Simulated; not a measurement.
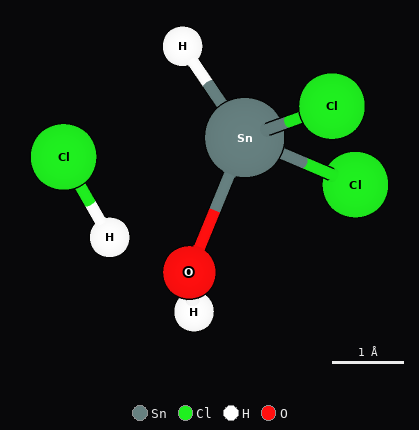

**Figure 1.** The input geometry (ball-and-stick view, seen at a tilt). Sticks mark near contacts.

# Molecular dynamics, with input and output: SnH3Cl3O (part 1 of 3)

The run: molecular dynamics of SnH3Cl3O. Method and program: RKS PBE/def2-SVP.

It belongs to a series of runs on one base structure; here: dynamics from the highest image of the converged band.

The input:
```yaml
crystal:
  periodic: [false, false, false]
  atoms:
    - { symbol: Sn, position_ang: [0.152102, -0.350348, -0.191833] }
    - { symbol: Cl, position_ang: [0.847135, 0.317499, 2.602367] }
    - { symbol: Cl, position_ang: [2.141146, 0.517793, -1.073039] }
    - { symbol: H, position_ang: [-1.103123, 0.753131, 0.177976] }
    - { symbol: Cl, position_ang: [-0.746742, -1.796892, -1.854595] }
    - { symbol: O, position_ang: [0.706786, -1.904156, 1.071288] }
    - { symbol: H, position_ang: [0.149302, -2.705265, 0.98067] }
    - { symbol: H, position_ang: [0.795495, -1.055262, 2.139666] }
basis:
  gaussian: { orbitals: def2-SVP }
hamiltonian:
  xc: pbe
md:
  timestep: 0.5
  n_steps: 200
  ensemble: nve
  temperature: 100.0
  initial_velocities: maxwell_boltzmann
  seed: 7935
```

Run as:
```bash
dft run input.yaml --threads 4 --pin off --max-ram 5120MiB --backend cpu --events-out ev --progress --plain --runs-dir out
```

Log:
```
Engine: dft, aarch64-unknown-linux-gnu
Functional definition: PBE
  parameter kappa = 0.804
  parameter beta = 0.06672455060314922
  exchange = pbe_x(kappa = kappa, mu = beta*pi^2/3)
  correlation = pbe_c(beta = beta)
1193 factors; their error is unknown
mean field evaluation 1: about -45461.2974 eV, gradient 5.5e1 eV
mean field evaluation 2: about -45399.8945 eV, gradient 1.6e2 eV
mean field evaluation 4: about -45466.2814 eV, gradient 1.6e1 eV
mean field evaluation 8: about -45466.9299 eV, gradient 2.7e-1 eV
mean field evaluation 16: about -45466.8829 eV, gradient 1.1e-4 eV
mean field -45466.88292353 eV, -1670.8771288796 hartree, gradient 3.0e-5 eV, S^2 0.000000; 0 other end points of the search recorded, 0 dependent functions left out
the calculation of the forces begins
reference -45466.88296040 eV, -1670.8771302347 hartree; 42, 42 occupied and 67, 67 virtual orbitals, 1193 factors
md step     0: t =     0.00 fs  T =   100.0 K  F+E_penalty+E_count = -45466.88292353 eV  E_kin = 0.077556 eV  conserved = -45466.80536753 eV  (27 SCF iters)
these checks for a lower state are left out or cut short: starts, cluster_reference, orbital_swaps, neighbouring_geometries, increment
1193 factors; their error is unknown
mean field -45466.88217339 eV, -1670.8771013124 hartree, gradient 2.1e-5 eV, S^2 0.000000; 0 other end points of the search recorded, 0 dependent functions left out
the calculation of the forces begins
reference -45466.88221025 eV, -1670.8771026669 hartree; 42, 42 occupied and 67, 67 virtual orbitals, 1193 factors
md step     1: t =     0.50 fs  T =    99.1 K  F+E_penalty+E_count = -45466.88217339 eV  E_kin = 0.076824 eV  conserved = -45466.80534948 eV  (28 SCF iters)
[... from here on the SCF iterations and repeated set-up lines of each step are left out, up to the last step ...]
md step     2: t =     1.00 fs  T =    96.5 K  F+E_penalty+E_count = -45466.88011146 eV  E_kin = 0.074814 eV  conserved = -45466.80529753 eV  (28 SCF iters)
md step     3: t =     1.50 fs  T =    93.2 K  F+E_penalty+E_count = -45466.87754748 eV  E_kin = 0.072312 eV  conserved = -45466.80523562 eV  (28 SCF iters)
md step     4: t =     2.00 fs  T =    90.6 K  F+E_penalty+E_count = -45466.87543715 eV  E_kin = 0.070242 eV  conserved = -45466.80519528 eV  (27 SCF iters)
md step     5: t =     2.50 fs  T =    89.2 K  F+E_penalty+E_count = -45466.87440077 eV  E_kin = 0.069203 eV  conserved = -45466.80519749 eV  (28 SCF iters)
md step     6: t =     3.00 fs  T =    89.2 K  F+E_penalty+E_count = -45466.87440497 eV  E_kin = 0.069166 eV  conserved = -45466.80523939 eV  (28 SCF iters)
md step     7: t =     3.50 fs  T =    89.6 K  F+E_penalty+E_count = -45466.87480580 eV  E_kin = 0.069510 eV  conserved = -45466.80529627 eV  (28 SCF iters)
md step     8: t =     4.00 fs  T =    89.5 K  F+E_penalty+E_count = -45466.87472277 eV  E_kin = 0.069385 eV  conserved = -45466.80533743 eV  (28 SCF iters)
md step     9: t =     4.50 fs  T =    87.9 K  F+E_penalty+E_count = -45466.87350908 eV  E_kin = 0.068166 eV  conserved = -45466.80534343 eV  (28 SCF iters)
md step    10: t =     5.00 fs  T =    84.8 K  F+E_penalty+E_count = -45466.87105734 eV  E_kin = 0.065743 eV  conserved = -45466.80531431 eV  (28 SCF iters)
md step    11: t =     5.50 fs  T =    80.6 K  F+E_penalty+E_count = -45466.86781287 eV  E_kin = 0.062548 eV  conserved = -45466.80526442 eV  (28 SCF iters)
md step    12: t =     6.00 fs  T =    76.5 K  F+E_penalty+E_count = -45466.86454575 eV  E_kin = 0.059330 eV  conserved = -45466.80521600 eV  (28 SCF iters)
md step    13: t =     6.50 fs  T =    73.3 K  F+E_penalty+E_count = -45466.86201060 eV  E_kin = 0.056823 eV  conserved = -45466.80518804 eV  (28 SCF iters)
md step    14: t =     7.00 fs  T =    71.5 K  F+E_penalty+E_count = -45466.86064527 eV  E_kin = 0.055454 eV  conserved = -45466.80519099 eV  (28 SCF iters)
md step    15: t =     7.50 fs  T =    71.1 K  F+E_penalty+E_count = -45466.86040376 eV  E_kin = 0.055180 eV  conserved = -45466.80522401 eV  (28 SCF iters)
md step    16: t =     8.00 fs  T =    71.6 K  F+E_penalty+E_count = -45466.86076975 eV  E_kin = 0.055495 eV  conserved = -45466.80527512 eV  (28 SCF iters)
md step    17: t =     8.50 fs  T =    71.7 K  F+E_penalty+E_count = -45466.86094780 eV  E_kin = 0.055623 eV  conserved = -45466.80532431 eV  (28 SCF iters)
md step    18: t =     9.00 fs  T =    70.7 K  F+E_penalty+E_count = -45466.86018039 eV  E_kin = 0.054830 eV  conserved = -45466.80534990 eV  (28 SCF iters)
md step    19: t =     9.50 fs  T =    68.0 K  F+E_penalty+E_count = -45466.85808541 eV  E_kin = 0.052748 eV  conserved = -45466.80533758 eV  (28 SCF iters)
md step    20: t =    10.00 fs  T =    63.9 K  F+E_penalty+E_count = -45466.85486896 eV  E_kin = 0.049579 eV  conserved = -45466.80529013 eV  (28 SCF iters)
md step    21: t =    10.50 fs  T =    59.4 K  F+E_penalty+E_count = -45466.85127753 eV  E_kin = 0.046049 eV  conserved = -45466.80522867 eV  (28 SCF iters)
md step    22: t =    11.00 fs  T =    55.5 K  F+E_penalty+E_count = -45466.84826534 eV  E_kin = 0.043081 eV  conserved = -45466.80518437 eV  (29 SCF iters)
md step    23: t =    11.50 fs  T =    53.3 K  F+E_penalty+E_count = -45466.84651727 eV  E_kin = 0.041337 eV  conserved = -45466.80518052 eV  (29 SCF iters)
md step    24: t =    12.00 fs  T =    52.7 K  F+E_penalty+E_count = -45466.84609563 eV  E_kin = 0.040878 eV  conserved = -45466.80521804 eV  (24 SCF iters)
md step    25: t =    12.50 fs  T =    53.1 K  F+E_penalty+E_count = -45466.84642791 eV  E_kin = 0.041154 eV  conserved = -45466.80527436 eV  (29 SCF iters)
md step    26: t =    13.00 fs  T =    53.3 K  F+E_penalty+E_count = -45466.84664324 eV  E_kin = 0.041324 eV  conserved = -45466.80531902 eV  (29 SCF iters)
md step    27: t =    13.50 fs  T =    52.5 K  F+E_penalty+E_count = -45466.84604095 eV  E_kin = 0.040710 eV  conserved = -45466.80533050 eV  (29 SCF iters)
md step    28: t =    14.00 fs  T =    50.4 K  F+E_penalty+E_count = -45466.84442695 eV  E_kin = 0.039121 eV  conserved = -45466.80530589 eV  (28 SCF iters)
md step    29: t =    14.50 fs  T =    47.6 K  F+E_penalty+E_count = -45466.84216810 eV  E_kin = 0.036909 eV  conserved = -45466.80525878 eV  (29 SCF iters)
md step    30: t =    15.00 fs  T =    44.8 K  F+E_penalty+E_count = -45466.83998819 eV  E_kin = 0.034778 eV  conserved = -45466.80521052 eV  (23 SCF iters)
md step    31: t =    15.50 fs  T =    43.1 K  F+E_penalty+E_count = -45466.83863671 eV  E_kin = 0.033456 eV  conserved = -45466.80518082 eV  (23 SCF iters)
md step    32: t =    16.00 fs  T =    43.1 K  F+E_penalty+E_count = -45466.83857722 eV  E_kin = 0.033396 eV  conserved = -45466.80518131 eV  (23 SCF iters)
md step    33: t =    16.50 fs  T =    44.6 K  F+E_penalty+E_count = -45466.83980133 eV  E_kin = 0.034589 eV  conserved = -45466.80521248 eV  (23 SCF iters)
md step    34: t =    17.00 fs  T =    47.1 K  F+E_penalty+E_count = -45466.84182055 eV  E_kin = 0.036557 eV  conserved = -45466.80526361 eV  (23 SCF iters)
md step    35: t =    17.50 fs  T =    49.7 K  F+E_penalty+E_count = -45466.84383822 eV  E_kin = 0.038523 eV  conserved = -45466.80531538 eV  (29 SCF iters)
md step    36: t =    18.00 fs  T =    51.2 K  F+E_penalty+E_count = -45466.84505596 eV  E_kin = 0.039710 eV  conserved = -45466.80534599 eV  (29 SCF iters)
md step    37: t =    18.50 fs  T =    51.2 K  F+E_penalty+E_count = -45466.84501499 eV  E_kin = 0.039675 eV  conserved = -45466.80533960 eV  (29 SCF iters)
md step    38: t =    19.00 fs  T =    49.7 K  F+E_penalty+E_count = -45466.84383269 eV  E_kin = 0.038536 eV  conserved = -45466.80529638 eV  (29 SCF iters)
md step    39: t =    19.50 fs  T =    47.7 K  F+E_penalty+E_count = -45466.84219261 eV  E_kin = 0.036957 eV  conserved = -45466.80523529 eV  (29 SCF iters)
md step    40: t =    20.00 fs  T =    46.2 K  F+E_penalty+E_count = -45466.84104478 eV  E_kin = 0.035858 eV  conserved = -45466.80518713 eV  (28 SCF iters)
md step    41: t =    20.50 fs  T =    46.4 K  F+E_penalty+E_count = -45466.84113340 eV  E_kin = 0.035956 eV  conserved = -45466.80517739 eV  (22 SCF iters)
md step    42: t =    21.00 fs  T =    48.2 K  F+E_penalty+E_count = -45466.84260957 eV  E_kin = 0.037399 eV  conserved = -45466.80521048 eV  (23 SCF iters)
md step    43: t =    21.50 fs  T =    51.2 K  F+E_penalty+E_count = -45466.84496454 eV  E_kin = 0.039698 eV  conserved = -45466.80526702 eV  (24 SCF iters)
md step    44: t =    22.00 fs  T =    54.2 K  F+E_penalty+E_count = -45466.84732325 eV  E_kin = 0.042007 eV  conserved = -45466.80531642 eV  (29 SCF iters)
md step    45: t =    22.50 fs  T =    56.2 K  F+E_penalty+E_count = -45466.84891121 eV  E_kin = 0.043576 eV  conserved = -45466.80533489 eV  (29 SCF iters)
md step    46: t =    23.00 fs  T =    56.9 K  F+E_penalty+E_count = -45466.84942458 eV  E_kin = 0.044108 eV  conserved = -45466.80531659 eV  (29 SCF iters)
md step    47: t =    23.50 fs  T =    56.6 K  F+E_penalty+E_count = -45466.84913090 eV  E_kin = 0.043858 eV  conserved = -45466.80527283 eV  (29 SCF iters)
md step    48: t =    24.00 fs  T =    56.1 K  F+E_penalty+E_count = -45466.84870057 eV  E_kin = 0.043476 eV  conserved = -45466.80522428 eV  (29 SCF iters)
md step    49: t =    24.50 fs  T =    56.3 K  F+E_penalty+E_count = -45466.84888715 eV  E_kin = 0.043696 eV  conserved = -45466.80519135 eV  (24 SCF iters)
md step    50: t =    25.00 fs  T =    58.0 K  F+E_penalty+E_count = -45466.85020459 eV  E_kin = 0.045017 eV  conserved = -45466.80518736 eV  (24 SCF iters)
md step    51: t =    25.50 fs  T =    61.2 K  F+E_penalty+E_count = -45466.85271453 eV  E_kin = 0.047500 eV  conserved = -45466.80521495 eV  (29 SCF iters)
md step    52: t =    26.00 fs  T =    65.4 K  F+E_penalty+E_count = -45466.85598494 eV  E_kin = 0.050720 eV  conserved = -45466.80526519 eV  (28 SCF iters)
md step    53: t =    26.50 fs  T =    69.5 K  F+E_penalty+E_count = -45466.85923297 eV  E_kin = 0.053913 eV  conserved = -45466.80531976 eV  (28 SCF iters)
md step    54: t =    27.00 fs  T =    72.5 K  F+E_penalty+E_count = -45466.86161581 eV  E_kin = 0.056259 eV  conserved = -45466.80535631 eV  (28 SCF iters)
md step    55: t =    27.50 fs  T =    73.8 K  F+E_penalty+E_count = -45466.86258051 eV  E_kin = 0.057223 eV  conserved = -45466.80535711 eV  (28 SCF iters)
md step    56: t =    28.00 fs  T =    73.3 K  F+E_penalty+E_count = -45466.86213387 eV  E_kin = 0.056815 eV  conserved = -45466.80531890 eV  (28 SCF iters)
md step    57: t =    28.50 fs  T =    71.7 K  F+E_penalty+E_count = -45466.86088290 eV  E_kin = 0.055625 eV  conserved = -45466.80525801 eV  (28 SCF iters)
md step    58: t =    29.00 fs  T =    70.4 K  F+E_penalty+E_count = -45466.85977556 eV  E_kin = 0.054571 eV  conserved = -45466.80520506 eV  (28 SCF iters)
md step    59: t =    29.50 fs  T =    70.2 K  F+E_penalty+E_count = -45466.85963213 eV  E_kin = 0.054444 eV  conserved = -45466.80518794 eV  (29 SCF iters)
md step    60: t =    30.00 fs  T =    71.6 K  F+E_penalty+E_count = -45466.86071950 eV  E_kin = 0.055504 eV  conserved = -45466.80521549 eV  (29 SCF iters)
md step    61: t =    30.50 fs  T =    74.0 K  F+E_penalty+E_count = -45466.86262309 eV  E_kin = 0.057353 eV  conserved = -45466.80527009 eV  (28 SCF iters)
md step    62: t =    31.00 fs  T =    76.3 K  F+E_penalty+E_count = -45466.86450258 eV  E_kin = 0.059181 eV  conserved = -45466.80532167 eV  (26 SCF iters)
md step    63: t =    31.50 fs  T =    77.6 K  F+E_penalty+E_count = -45466.86555599 eV  E_kin = 0.060212 eV  conserved = -45466.80534433 eV  (26 SCF iters)
md step    64: t =    32.00 fs  T =    77.5 K  F+E_penalty+E_count = -45466.86542030 eV  E_kin = 0.060090 eV  conserved = -45466.80532981 eV  (26 SCF iters)
md step    65: t =    32.50 fs  T =    76.1 K  F+E_penalty+E_count = -45466.86430773 eV  E_kin = 0.059019 eV  conserved = -45466.80528827 eV  (26 SCF iters)
md step    66: t =    33.00 fs  T =    74.3 K  F+E_penalty+E_count = -45466.86285716 eV  E_kin = 0.057617 eV  conserved = -45466.80524011 eV  (26 SCF iters)
md step    67: t =    33.50 fs  T =    73.0 K  F+E_penalty+E_count = -45466.86181735 eV  E_kin = 0.056611 eV  conserved = -45466.80520640 eV  (26 SCF iters)
md step    68: t =    34.00 fs  T =    72.9 K  F+E_penalty+E_count = -45466.86171547 eV  E_kin = 0.056515 eV  conserved = -45466.80520095 eV  (27 SCF iters)
md step    69: t =    34.50 fs  T =    74.0 K  F+E_penalty+E_count = -45466.86263562 eV  E_kin = 0.057409 eV  conserved = -45466.80522697 eV  (27 SCF iters)
md step    70: t =    35.00 fs  T =    75.9 K  F+E_penalty+E_count = -45466.86417169 eV  E_kin = 0.058896 eV  conserved = -45466.80527522 eV  (27 SCF iters)
md step    71: t =    35.50 fs  T =    77.7 K  F+E_penalty+E_count = -45466.86557155 eV  E_kin = 0.060244 eV  conserved = -45466.80532709 eV  (27 SCF iters)
md step    72: t =    36.00 fs  T =    78.2 K  F+E_penalty+E_count = -45466.86603233 eV  E_kin = 0.060672 eV  conserved = -45466.80535994 eV  (27 SCF iters)
md step    73: t =    36.50 fs  T =    77.0 K  F+E_penalty+E_count = -45466.86505560 eV  E_kin = 0.059700 eV  conserved = -45466.80535595 eV  (27 SCF iters)
md step    74: t =    37.00 fs  T =    74.0 K  F+E_penalty+E_count = -45466.86271958 eV  E_kin = 0.057407 eV  conserved = -45466.80531211 eV  (27 SCF iters)
md step    75: t =    37.50 fs  T =    70.2 K  F+E_penalty+E_count = -45466.85971590 eV  E_kin = 0.054470 eV  conserved = -45466.80524560 eV  (27 SCF iters)
md step    76: t =    38.00 fs  T =    66.9 K  F+E_penalty+E_count = -45466.85707759 eV  E_kin = 0.051890 eV  conserved = -45466.80518807 eV  (27 SCF iters)
md step    77: t =    38.50 fs  T =    65.1 K  F+E_penalty+E_count = -45466.85569260 eV  E_kin = 0.050524 eV  conserved = -45466.80516879 eV  (23 SCF iters)
md step    78: t =    39.00 fs  T =    65.3 K  F+E_penalty+E_count = -45466.85585953 eV  E_kin = 0.050663 eV  conserved = -45466.80519681 eV  (23 SCF iters)
md step    79: t =    39.50 fs  T =    66.9 K  F+E_penalty+E_count = -45466.85715273 eV  E_kin = 0.051898 eV  conserved = -45466.80525469 eV  (26 SCF iters)
md step    80: t =    40.00 fs  T =    68.8 K  F+E_penalty+E_count = -45466.85868144 eV  E_kin = 0.053370 eV  conserved = -45466.80531097 eV  (26 SCF iters)
md step    81: t =    40.50 fs  T =    69.9 K  F+E_penalty+E_count = -45466.85957099 eV  E_kin = 0.054232 eV  conserved = -45466.80533853 eV  (26 SCF iters)
md step    82: t =    41.00 fs  T =    69.7 K  F+E_penalty+E_count = -45466.85938249 eV  E_kin = 0.054054 eV  conserved = -45466.80532815 eV  (26 SCF iters)
md step    83: t =    41.50 fs  T =    68.3 K  F+E_penalty+E_count = -45466.85826516 eV  E_kin = 0.052976 eV  conserved = -45466.80528918 eV  (28 SCF iters)
md step    84: t =    42.00 fs  T =    66.5 K  F+E_penalty+E_count = -45466.85681909 eV  E_kin = 0.051577 eV  conserved = -45466.80524184 eV  (26 SCF iters)
md step    85: t =    42.50 fs  T =    65.2 K  F+E_penalty+E_count = -45466.85578304 eV  E_kin = 0.050576 eV  conserved = -45466.80520710 eV  (26 SCF iters)
md step    86: t =    43.00 fs  T =    65.1 K  F+E_penalty+E_count = -45466.85570371 eV  E_kin = 0.050505 eV  conserved = -45466.80519908 eV  (26 SCF iters)
md step    87: t =    43.50 fs  T =    66.4 K  F+E_penalty+E_count = -45466.85670996 eV  E_kin = 0.051489 eV  conserved = -45466.80522103 eV  (26 SCF iters)
md step    88: t =    44.00 fs  T =    68.6 K  F+E_penalty+E_count = -45466.85845963 eV  E_kin = 0.053195 eV  conserved = -45466.80526461 eV  (26 SCF iters)
md step    89: t =    44.50 fs  T =    70.9 K  F+E_penalty+E_count = -45466.86027277 eV  E_kin = 0.054961 eV  conserved = -45466.80531193 eV  (26 SCF iters)
md step    90: t =    45.00 fs  T =    72.3 K  F+E_penalty+E_count = -45466.86141486 eV  E_kin = 0.056074 eV  conserved = -45466.80534122 eV  (26 SCF iters)
```

Time and hardware: the PBE/def2-SVP dynamics run behind this (8 atoms in its input) took 3.7 min (wall time) on 4 threads of Arm Neoverse V2, with a peak memory of 0.17 GiB. The host was shared with other jobs. The program was a development build.
